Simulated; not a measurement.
# Optical response of CuRhS2 (model structure)

Aim: the dielectric function of CuRhS2 (model structure), and the optical constants that follow from it. The cell was made here by substitution or stacking, whether or not such a phase is known. It was built so: All O replaced by S in the R-3m structure of CuRhO2.

Main program and level: unnamed code; DFT, PBE, plane-wave PAW, default files, scalar-relativistic, independent-particle optical response without local fields.

## (1) Starting point

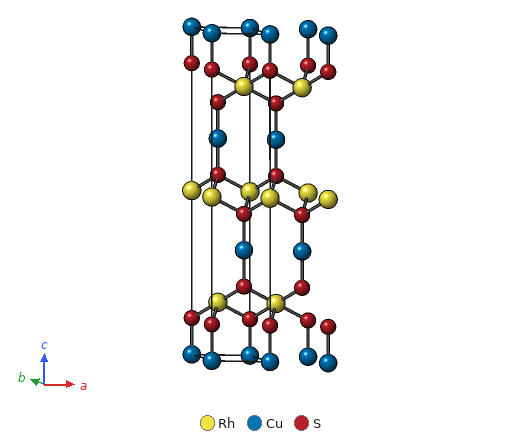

The cell as given, slightly off an axis (rhodium yellow, copper blue, sulfur red). 2×1×1 cells are drawn. This picture shows the conventional cell, with its axes. Some periodic images of atoms are drawn too.

## (2) Relaxation

Spectra hang on bond lengths, so the cell is first brought to its minimum.

This step: DFT, PBE, plane-wave PAW, default files, scalar-relativistic, relaxation.

The input, input.yaml:

```yaml
crystal:
  lattice:
    - [1.8033436, 1.04116091, 6.71097947]
    - [-1.8033436, 1.04116091, 6.71097947]
    - [0.0, -2.08232182, 6.71097947]
  atoms:
    - { symbol: Rh, position: [0.5, 0.5, 0.5] }
    - { symbol: Cu, position: [0.0, 0.0, 0.0] }
    - { symbol: S, position: [0.889, 0.889, 0.889] }
    - { symbol: S, position: [0.111, 0.111, 0.111] }
kpoints:
  mp_grid: { grid: [7, 7, 7] }
scf:
  occupations: { method: fermi_dirac, width: 0.05 }
hamiltonian:
  xc: pbe
  pseudopotentials: { kind: paw }
output:
  forces: true
  stress: true
relax:
  f_tol: 0.02
  max_steps: 50
  cell: {}
```

Launch:

```console
$ dft run input.yaml --threads 2 --pin off --max-ram 5120MiB --backend cpu --events-out ev --progress --plain --runs-dir out
```

Numbers of over 12 decimals in the logs are rounded to 6 here.

Output:

```text
basis.fft_grid_basis auto: the FFT boxes are laid along the combinations [[1, 0, -1], [0, 1, -1], [0, 0, 1]] of the cell's own vectors, 3.607, 3.607 and 7.027 Å long. The dense box has 25×25×48 points. Along the cell's own vectors, as sized, it would have 48×48×48, 3.69 times as many. Of the 12 symmetry operations that the crystal satisfies within crystal.symmetry.tolerance (time reversal apart; of a slab, those that [...]
Engine: dft, aarch64-unknown-linux-gnu
Pseudopotentials: kind: paw
Pseudopotential: Rh, paw, valence charge 17, recommended cutoff 420 eV (normal), Rh.paw
Pseudopotential: Cu, paw, valence charge 19, recommended cutoff 420 eV (normal), Cu.paw
Pseudopotential: S, paw, valence charge 6, recommended cutoff 420 eV (normal), S.paw
Functional definition: PBE
  parameter kappa = 0.804
  parameter beta = 0.066725
  exchange = pbe_x(kappa = kappa, mu = beta*pi^2/3)
  correlation = pbe_c(beta = beta)
Crystal: 4 atoms, lattice volume = 75.602 Å³
Basis set: ecut = 420 eV, 1469 PW (Γ), FFT grids on a1−a3, a2−a3, a3, exchange–correlation on 50×50×96 points (8 copies of the dense FFT grid, shifted against one another)
Bands: 29, of which v1, the nominal top of the filled ones, is band 24 counted from 1 (23 counted from 0)
Symmetry: 12 space group operations
Space group: R-3m (ITA 166), of the structure as read, at distance tolerance 4.2e-5 Å
k-points: 44 of 343
Non-local potential: Rh, projectors of the file, l = 0: 3, l = 1: 2, l = 2: 2, l = 3: 1
Non-local potential: Cu, projectors of the file, l = 0: 3, l = 1: 2, l = 2: 3, l = 3: 1
Non-local potential: S, projectors of the file, l = 0: 2, l = 1: 2, l = 2: 2
PAW form: soft (Blöchl's): semilocal exchange-correlation on the pseudo side does not see the compensation charge
PAW one-centre angular grid: Rh, 590 points (default); XC on 64 Gauss nodes
PAW one-centre angular grid: Cu, 590 points (default); XC on 64 Gauss nodes
PAW one-centre angular grid: S, 110 points (default); XC on 64 Gauss nodes
Initial density: superposition of atomic densities (neutral atoms: chi_scale 0, normalization atom), corrected by the library's trained network
Initial wavefunctions: pseudopotential atomic-orbital guess
Functional: x = pbe(κ = 0.804, μ = 0.219515), c = pbe(β = 0.066725)
SCF iter   1: F=—  HF=-14833.529683 eV  |F-HF|=—  |Δ(HF+E_count)|=         —  Δρ=5.01e-3  dr2=1.07e-2  ethr=1.77e-3  ⟨swp⟩=5.8  Hψ=5435  notcnv=0
preconditioner: auto → Resta (q_TF=auto, 2.529 Å⁻¹)  ε∞=10.3  [insulator: Δε(μ)=0.778 eV  Ē_g=7.935 eV  σ=0.050 eV  W_gap=1.00  n_scr=22 (ndim 8)  ℏωp=24.2 eV  f_vac=0.065  D(μ)=0.00/eV (n_scr^D=0)  ε∞_Penn≈10.3]
SCF iter   2: F=—  HF=-14833.530753 eV  |F-HF|=—  |Δ(HF+E_count)|=   1.07e-3  Δρ=4.20e-3  dr2=7.36e-3  ethr=2.23e-5  ⟨swp⟩=2.0  Hψ=2794  notcnv=0  defer=10
SCF iter   3: F=—  HF=-14833.529255 eV  |F-HF|=—  |Δ(HF+E_count)|=   1.50e-3  Δρ=1.63e-3  dr2=1.14e-3  ethr=1.53e-5  ⟨swp⟩=2.0  Hψ=1832  notcnv=0  defer=10
SCF iter   4: F=—  HF=-14833.529420 eV  |F-HF|=—  |Δ(HF+E_count)|=   1.66e-4  Δρ=4.12e-4  dr2=1.65e-4  ethr=2.37e-6  ⟨swp⟩=2.7  Hψ=2059  notcnv=0  defer=10
SCF iter   5: F=—  HF=-14833.529433 eV  |F-HF|=—  |Δ(HF+E_count)|=   1.24e-5  Δρ=2.98e-4  dr2=4.26e-5  ethr=3.43e-7  ⟨swp⟩=2.6  Hψ=1809  notcnv=0  defer=10
SCF iter   6: F=—  HF=-14833.529519 eV  |F-HF|=—  |Δ(HF+E_count)|=   8.67e-5  Δρ=6.80e-5  dr2=3.26e-6  ethr=8.87e-8  ⟨swp⟩=2.1  Hψ=1624  notcnv=0  defer=10
SCF iter   7: F=—  HF=-14833.529521 eV  |F-HF|=—  |Δ(HF+E_count)|=   1.05e-6  Δρ=2.72e-5  dr2=5.40e-7  ethr=6.80e-9  ⟨swp⟩=2.5  Hψ=1855  notcnv=0  defer=10
SCF iter   8: F=—  HF=-14833.529521 eV  |F-HF|=—  |Δ(HF+E_count)|=   5.56e-7  Δρ=1.78e-5  dr2=2.08e-7  ethr=1.12e-9  ⟨swp⟩=2.0  Hψ=1864  notcnv=0  defer=10
SCF iter   9: F=-14833.529521 eV  HF=-14833.529521 eV  |F-HF|=2.89e-9  |Δ(HF+E_count)|=   4.84e-8  Δρ=4.19e-6  dr2=9.98e-9  ethr=2.08e-10  ⟨swp⟩=4.0  Hψ=4257  notcnv=0
SCF 1 converged in 9 iterations: F = -14833.529521 eV  dr2 = 9.98e-9
  greatest PAW one-centre occupation: 1.000 electrons in one spin orbital (limit 2), on the Cu atom at site 1 (counted from 0), in its partial waves of l = 0
relax step   1: F+E_penalty+E_count = -14833.52952111 eV  Δ(F+E_penalty+E_count) = +0.000e0 eV  max|allowed force component| = 1.154e0 eV/Å  Δτ_max = 0.0000 Å  P = -0.705 GPa  Ω = 75.602 Å³  (9 SCF iters, dr2 threshold 1.00e-7 eV, accepted)
Crystal: 4 atoms, lattice volume = 74.599 Å³
Basis set: ecut = 420 eV, 1451 PW (Γ), FFT grids on a1−a3, a2−a3, a3, exchange–correlation on 50×50×96 points (8 copies of the dense FFT grid, shifted against one another)
Initial density: handed on by an earlier stage of this run
Initial wavefunctions: those handed on with the density
iter 1 solved again at ethr=4.62e-5 eV; its pass at ethr=3.10e-3 eV (dr2=2.22e-2 eV) is discarded
SCF iter   1: F=—  HF=-14833.599930 eV  |F-HF|=—  |Δ(HF+E_count)|=         —  Δρ=8.12e-3  dr2=2.26e-2  ethr=4.62e-5  ⟨swp⟩=1.0  Hψ=6282  notcnv=0
preconditioner: auto → Resta (q_TF=auto, 2.535 Å⁻¹)  ε∞=10.4  [insulator: Δε(μ)=0.707 eV  Ē_g=7.940 eV  σ=0.050 eV  W_gap=1.00  n_scr=22 (ndim 8)  ℏωp=24.3 eV  f_vac=0.045  D(μ)=0.00/eV (n_scr^D=0)  ε∞_Penn≈10.4]
SCF iter   2: F=—  HF=-14833.599808 eV  |F-HF|=—  |Δ(HF+E_count)|=   1.23e-4  Δρ=5.42e-3  dr2=1.05e-2  ethr=4.62e-5  ⟨swp⟩=2.0  Hψ=1914  notcnv=0
SCF iter   3: F=—  HF=-14833.597783 eV  |F-HF|=—  |Δ(HF+E_count)|=   2.02e-3  Δρ=3.27e-3  dr2=4.21e-3  ethr=2.20e-5  ⟨swp⟩=2.0  Hψ=2516  notcnv=0  defer=2
SCF iter   4: F=—  HF=-14833.597390 eV  |F-HF|=—  |Δ(HF+E_count)|=   3.92e-4  Δρ=1.28e-3  dr2=6.41e-4  ethr=8.77e-6  ⟨swp⟩=1.0  Hψ=1529  notcnv=0  defer=2
SCF iter   5: F=—  HF=-14833.597354 eV  |F-HF|=—  |Δ(HF+E_count)|=   3.66e-5  Δρ=3.55e-4  dr2=7.02e-5  ethr=1.34e-6  ⟨swp⟩=2.1  Hψ=1561  notcnv=0  defer=2
SCF iter   6: F=—  HF=-14833.597292 eV  |F-HF|=—  |Δ(HF+E_count)|=   6.19e-5  Δρ=9.37e-5  dr2=8.32e-6  ethr=1.46e-7  ⟨swp⟩=2.1  Hψ=1967  notcnv=0  defer=2
SCF iter   7: F=—  HF=-14833.597294 eV  |F-HF|=—  |Δ(HF+E_count)|=   1.77e-6  Δρ=4.89e-5  dr2=1.87e-6  ethr=1.73e-8  ⟨swp⟩=2.3  Hψ=1938  notcnv=0  defer=2
SCF iter   8: F=-14833.597294 eV  HF=-14833.597294 eV  |F-HF|=4.96e-8  |Δ(HF+E_count)|=   1.82e-7  Δρ=7.28e-6  dr2=5.76e-8  ethr=8.33e-10  ⟨swp⟩=3.0  Hψ=4974  notcnv=0
SCF 2 converged in 8 iterations: F = -14833.597294 eV  dr2 = 5.76e-8
relax step   2: F+E_penalty+E_count = -14833.59729364 eV  Δ(F+E_penalty+E_count) = -6.777e-2 eV  max|allowed force component| = 2.735e-1 eV/Å  Δτ_max = 0.0624 Å  P = -1.159 GPa  Ω = 74.599 Å³  energy of the carried Pulay correction = +3.317e-4 eV  (8 SCF iters, dr2 threshold 4.00e-7 eV, accepted)
Crystal: 4 atoms, lattice volume = 73.972 Å³
Basis set: ecut = 420 eV, 1433 PW (Γ), FFT grids on a1−a3, a2−a3, a3, exchange–correlation on 50×50×96 points (8 copies of the dense FFT grid, shifted against one another)
iter 1 solved again at ethr=1.69e-5 eV; its pass at ethr=3.10e-3 eV (dr2=8.13e-3 eV) is discarded
SCF iter   1: F=—  HF=-14833.616772 eV  |F-HF|=—  |Δ(HF+E_count)|=         —  Δρ=4.33e-3  dr2=8.16e-3  ethr=1.69e-5  ⟨swp⟩=1.1  Hψ=6142  notcnv=0
preconditioner: auto → Resta (q_TF=auto, 2.539 Å⁻¹)  ε∞=10.2  [insulator: Δε(μ)=0.708 eV  Ē_g=8.032 eV  σ=0.050 eV  W_gap=1.00  n_scr=22 (ndim 8)  ℏωp=24.4 eV  f_vac=0.045  D(μ)=0.00/eV (n_scr^D=0)  ε∞_Penn≈10.2]
SCF iter   2: F=—  HF=-14833.616771 eV  |F-HF|=—  |Δ(HF+E_count)|=   1.04e-6  Δρ=3.10e-3  dr2=4.38e-3  ethr=1.69e-5  ⟨swp⟩=2.0  Hψ=2440  notcnv=0
SCF iter   3: F=—  HF=-14833.615634 eV  |F-HF|=—  |Δ(HF+E_count)|=   1.14e-3  Δρ=1.35e-3  dr2=7.74e-4  ethr=9.12e-6  ⟨swp⟩=2.0  Hψ=2219  notcnv=0
SCF iter   4: F=—  HF=-14833.615524 eV  |F-HF|=—  |Δ(HF+E_count)|=   1.10e-4  Δρ=3.56e-4  dr2=8.28e-5  ethr=1.61e-6  ⟨swp⟩=2.5  Hψ=1897  notcnv=0
SCF iter   5: F=—  HF=-14833.615458 eV  |F-HF|=—  |Δ(HF+E_count)|=   6.63e-5  Δρ=1.95e-4  dr2=2.64e-5  ethr=1.73e-7  ⟨swp⟩=2.4  Hψ=1805  notcnv=0
SCF iter   6: F=—  HF=-14833.615460 eV  |F-HF|=—  |Δ(HF+E_count)|=   2.27e-6  Δρ=3.90e-5  dr2=2.06e-6  ethr=5.49e-8  ⟨swp⟩=2.0  Hψ=1534  notcnv=0
SCF iter   7: F=—  HF=-14833.615461 eV  |F-HF|=—  |Δ(HF+E_count)|=   7.54e-7  Δρ=3.64e-5  dr2=8.76e-7  ethr=8.33e-10  ⟨swp⟩=4.0  Hψ=4396  notcnv=0
SCF iter   8: F=-14833.615461 eV  HF=-14833.615461 eV  |F-HF|=1.14e-8  |Δ(HF+E_count)|=   9.58e-8  Δρ=4.95e-6  dr2=1.90e-8  ethr=8.33e-10  ⟨swp⟩=4.0  Hψ=4155  notcnv=0
SCF 3 converged in 8 iterations: F = -14833.615461 eV  dr2 = 1.90e-8
relax step   3: F+E_penalty+E_count = -14833.61546125 eV  Δ(F+E_penalty+E_count) = -1.817e-2 eV  max|allowed force component| = 8.673e-3 eV/Å  Δτ_max = 0.0073 Å  P = +0.039 GPa  Ω = 73.972 Å³  energy of the carried Pulay correction = +5.414e-4 eV  (8 SCF iters, dr2 threshold 4.00e-7 eV, accepted)
[...]
relax step   4: F+E_penalty+E_count = -14833.61575909 eV  Δ(F+E_penalty+E_count) = -2.978e-4 eV  max|allowed force component| = 7.504e-4 eV/Å  Δτ_max = 0.0032 Å  P = +0.018 GPa  Ω = 74.097 Å³  energy of the carried Pulay correction = +4.996e-4 eV  (6 SCF iters, dr2 threshold 1.70e-7 eV, accepted)
Basis set: ecut = 420 eV, 1433 PW (Γ), FFT grids on a1−a3, a2−a3, a3, exchange–correlation on 48×48×96 points (8 copies of the dense FFT grid, shifted against one another)
Initial wavefunctions: pseudopotential atomic-orbital guess (no wavefunctions were taken with the density)
iter 1 solved again at ethr=1.19e-7 eV; its pass at ethr=3.10e-3 eV (dr2=5.70e-5 eV) is discarded
SCF iter   1: F=—  HF=-14833.615323 eV  |F-HF|=—  |Δ(HF+E_count)|=         —  Δρ=4.39e-5  dr2=2.11e-7  ethr=1.19e-7  ⟨swp⟩=3.1  Hψ=8967  notcnv=0
preconditioner: auto → Resta (q_TF=auto, 2.538 Å⁻¹)  ε∞=10.2  [insulator: Δε(μ)=0.713 eV  Ē_g=8.044 eV  σ=0.050 eV  W_gap=1.00  n_scr=22 (ndim 8)  ℏωp=24.4 eV  f_vac=0.053  D(μ)=0.00/eV (n_scr^D=0)  ε∞_Penn≈10.2]
SCF iter   2: F=—  HF=-14833.615241 eV  |F-HF|=—  |Δ(HF+E_count)|=   8.14e-5  Δρ=4.56e-5  dr2=9.28e-7  ethr=4.40e-10  ⟨swp⟩=2.0  Hψ=2331  notcnv=0
SCF iter   3: F=—  HF=-14833.615241 eV  |F-HF|=—  |Δ(HF+E_count)|=   2.50e-8  Δρ=2.02e-5  dr2=8.89e-8  ethr=4.40e-10  ⟨swp⟩=2.0  Hψ=2329  notcnv=0
SCF iter   4: F=—  HF=-14833.615241 eV  |F-HF|=—  |Δ(HF+E_count)|=   1.68e-8  Δρ=8.43e-6  dr2=2.01e-8  ethr=1.85e-10  ⟨swp⟩=2.0  Hψ=1730  notcnv=0
SCF iter   5: F=—  HF=-14833.615241 eV  |F-HF|=—  |Δ(HF+E_count)|=   2.78e-9  Δρ=2.97e-6  dr2=3.03e-9  ethr=4.20e-11  ⟨swp⟩=2.5  Hψ=2079  notcnv=0
SCF iter   6: F=—  HF=-14833.615241 eV  |F-HF|=—  |Δ(HF+E_count)|=   1.63e-9  Δρ=1.12e-6  dr2=6.16e-10  ethr=6.31e-12  ⟨swp⟩=2.0  Hψ=1846  notcnv=0
SCF iter   7: F=—  HF=-14833.615241 eV  |F-HF|=—  |Δ(HF+E_count)|=  1.93e-10  Δρ=3.26e-7  dr2=1.16e-10  ethr=1.28e-12  ⟨swp⟩=2.0  Hψ=1687  notcnv=0
SCF iter   8: F=-14833.615241 eV  HF=-14833.615241 eV  |F-HF|=1.27e-11  |Δ(HF+E_count)|=  3.46e-11  Δρ=1.56e-7  dr2=1.89e-11  ethr=1.00e-12  ⟨swp⟩=4.0  Hψ=4227  notcnv=0
SCF 5 converged in 8 iterations: F = -14833.615241 eV  dr2 = 1.89e-11
relax step   5: F+E_penalty+E_count = -14833.61524126 eV  Δ(F+E_penalty+E_count) = +5.178e-4 eV  max|allowed force component| = 5.977e-4 eV/Å  Δτ_max = 0.0000 Å  P = +0.019 GPa  Ω = 74.097 Å³  stress off target by 3.76e-2 GPa  SCF on the basis re-selected at this cell (its energy is not comparable with the rows above)  (8 SCF iters)
basis re-selected at this cell: Δ(F+E_penalty+E_count) = +5.178e-4 eV, ΔP = +0.001 GPa vs the last step (what re-selecting the basis moved, of the pressure what is left beyond the Pulay correction that the steps carried, after the strain that the cell walked since its last selection, with what the two solves' SCF thresholds leave and, on support functions, any second-order correction that the steps lacked; it is no measure of the basis error at this ecutwfc). The dense FFT grid was sized anew with the basis: this SCF ran on 24×24×48 points, the steps before it on 25×25×48, so part of this shift can come from that change (see relax.cell in the input reference). [rest of the remark cut]
SCF converged after 8 iterations
Free energy (F): -14833.615241 eV
Harris-Foulkes:  -14833.615241 eV  (|F-HF|=1.27e-11)
Internal energy: -14833.615196 eV  (E = F + TS)
E sigma→0 (E₀):  -14833.615219 eV
Entropy (-TS):   -0.000045 eV (-0.011 meV/atom)
Fermi energy:    9.616323 eV
--- Per-component energies (eV) ---
  E_band       = -753.327550
  E_kinetic    = 1089.217840
  E_local      = -8250.610474  (includes V_loc(G=0)·N_el)
  E_nonlocal   = 805.517312
  E_hartree    = 3455.757133
  E_xc         = -504.488929
  E_vxc        = -567.445563  (∫ρ·V_xc dr)
  E_paw        = -6455.163473  (= ΣΔE_a)
  E_vpaw       = -741.522372  (= ΣTr[D̂ρ^β])
  E_aug_tail   = 0.001164  (compensation charges beyond the density's cutoff)
  E_ewald      = -4973.845770
  E_smearing   = -0.000045  (= −TS)
  E_closure    = 0.000000  (closes the sum)
  Σ components = -14833.615241   (vs F -14833.615241, Δ=0.00e0)
--- Forces (eV/Å), atoms counted from 1 ---
  atom   1  Rh    -0.00000000     0.00000000     0.00000000
  atom   2  Cu    -0.00000000     0.00000000     0.00000000
  atom   3  S     -0.00000000    -0.00000000    -0.00059771
  atom   4  S      0.00000000     0.00000000     0.00059771
  max |Σ_I F_I| component: 2.52e-29 eV/Å
--- Stress (GPa, compression-positive) ---
        0.009241       0.000000       0.000000
        0.000000       0.009241      -0.000000
        0.000000      -0.000000       0.037580
  P = ⅓ Tr σ = 0.0187 GPa (0.187 kbar)
--- Relaxed structure (4 steps of the walk, 4 accepted, 1 SCFs on fresh bases) ---
  F+E_penalty+E_count = -14833.61524126 eV   max|allowed force component| = 5.977e-4 eV/Å   (the final SCF, on the basis selected at the relaxed cell)
  cell:  # Å, volume = 74.0967 Å³
    - [1.793032, 1.035208, 6.653224]
    - [-1.793032, 1.035208, 6.653224]
    - [0, -2.070415, 6.653224]
  atoms:
    - { symbol: Rh, position: [0.500000, 0.500000, 0.500000] }
    - { symbol: Cu, position: [-1.130895309891086e-19, -1.1308953098911344e-19, -1.1308953098911118e-19] }
    - { symbol: S, position: [0.892308, 0.892308, 0.892308] }
    - { symbol: S, position: [0.107692, 0.107692, 0.107692] }
```

It took 12 s on 2 threads of Arm Neoverse V2, shared host; peak memory 0.41 GiB; 23 s of CPU time.

Relaxation path:

```
step  energy less that of the first step (eV)  largest force component (eV/Å)  pressure (GPa)  volume (Å³)
   1                                   0.0000                          1.1539           -0.70        75.60
   2                                  -0.0678                          0.2735           -1.16        74.60
   3                                  -0.0859                          0.0087            0.04        73.97
   4                                  -0.0862                          0.0008            0.02        74.10
  5*                                  -0.0857                          0.0006            0.02        74.10
```

Relaxation steps marked * repeat the geometry before them on a plane-wave basis chosen anew for their cell, so energy and pressure can jump there.

Forces are held to the 12 operations that the run works with; a distortion that breaks them can't arise in this run.

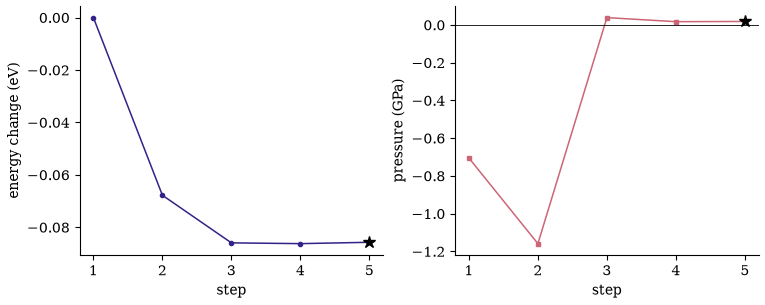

Energy and pressure along the relaxation. Stars mark steps on a basis chosen anew.

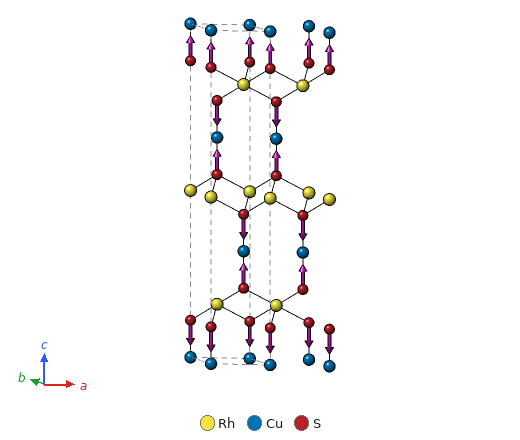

Displacements in the relaxation, exaggerated, measured against the changing cell; the longest in the cell stands for 0.07 Å. 2×1×1 conventional cells are drawn. Some periodic images of atoms are drawn too.

```
conventional cell, symmetrised  before   after  change
                         a (Å)   3.607   3.586  -0.6 %
                         b (Å)   3.607   3.586  -0.6 %
                         c (Å)  20.133  19.960  -0.9 %
              volume (Å³/atom)   18.90   18.52  -2.0 %
```

The atoms that moved most (Å, as changes of fractional coordinates times the final cell):

```
atom     dx     dy      dz  length
  S3  0.000  0.000   0.066   0.066
  S4  0.000  0.000  -0.066   0.066
```

Final coordinates:

```xyz
4
Lattice="1.7930 1.0352 6.6532 -1.7930 1.0352 6.6532 0.0000 -2.0704 6.6532" Properties=species:S:1:pos:R:3 pbc="T T T"
Rh    0.0000    0.0000    9.9798
Cu    0.0000    0.0000    0.0000
S     0.0000    0.0000   17.8102
S     0.0000    0.0000    2.1495
```

The relaxation ends with a largest force component of 6.0e-4 eV/Å and a pressure of 0.02 GPa.

(Part 1 of 3 ends here.)

[Logs are printed without paths, hosts, clocks, repeated set-up lines and the standing remarks that a program may print on its own settings, such as how far it seeks lower states.]

[Hosts, paths, dates, database ids (printed as entryN), source tags and the programs' standing remarks are cut or masked in the printed files.]
